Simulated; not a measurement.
**Single-point calculation, with input and output: AlH₂O (charge +1)**

AlH₂O, charge +1, computed with SVWN5/STO-3G, RKS.

The geometry is that of the parent species in another charge or spin state. The geometry comes from this level: PBE0-D4/def2-TZVP.

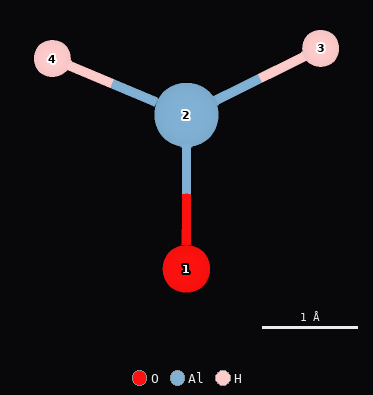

**Figure 1.** The input geometry (ball-and-stick view, seen at a tilt; atoms are numbered from 1 in the order of the input). Sticks mark near contacts.

The input
```yaml
crystal:
  periodic: [false, false, false]
  atoms:
    - {symbol: O, position_ang: [0.062600, -0.856300, 1.401400]}
    - {symbol: Al, position_ang: [0.011300, 0.029900, -0.080400]}
    - {symbol: H, position_ang: [-1.149600, -0.360800, -1.076000]}
    - {symbol: H, position_ang: [1.131100, 1.126800, -0.265300]}
basis:
  gaussian:
    orbitals: STO-3G
total_charge: 1
hamiltonian:
  xc: {name: SVWN5}
accuracy: high
```

Run on 1 thread of Arm Neoverse V1, 24 GiB of memory available, shared host.

Launch command:
```bash
dft run job.yaml --threads 1 --pin off --max-ram 2610MiB --events-out events.jsonl --progress --plain --runs-dir runs
```

Output
```
Functional definition: SVWN5
  name "SVWN5"
  exchange = slater_x
  correlation = vwn5_c
267 factors; integrals over basis functions are off by at most 2.5e-8 eV
mean field evaluation 1: about -8482.1206 eV, gradient 5.7e1 eV
mean field evaluation 2: about -8224.1608 eV, gradient 2.0e2 eV
mean field evaluation 4: about -8484.8750 eV, gradient 9.1e1 eV
mean field evaluation 8: about -8490.2746 eV, gradient 8.1e1 eV
mean field evaluation 16: about -8513.1799 eV, gradient 9.1e-9 eV
mean field -8513.17987664 eV, -312.8535900259 hartree, gradient 1.2e-8 eV, S^2 0.000000; 0 other end points of the search recorded, 0 dependent functions left out
reference -8513.17987817 eV, -312.8535900820 hartree; 11, 11 occupied and 5, 5 virtual orbitals, 267 factors
Total energy: -8513.17987817 eV, -312.8535900820 hartree
```

Summary

```json
{"quantity": "outcome", "value": "converged"}
{"quantity": "total energy", "value": "−312.853590 hartree"}
{"quantity": "basis functions", "value": "16"}
{"quantity": "SCF solution under orbital rotations", "value": "stable"}
{"quantity": "wall time", "value": "0.6 s"}
{"quantity": "peak memory", "value": "0.085 GiB"}
```
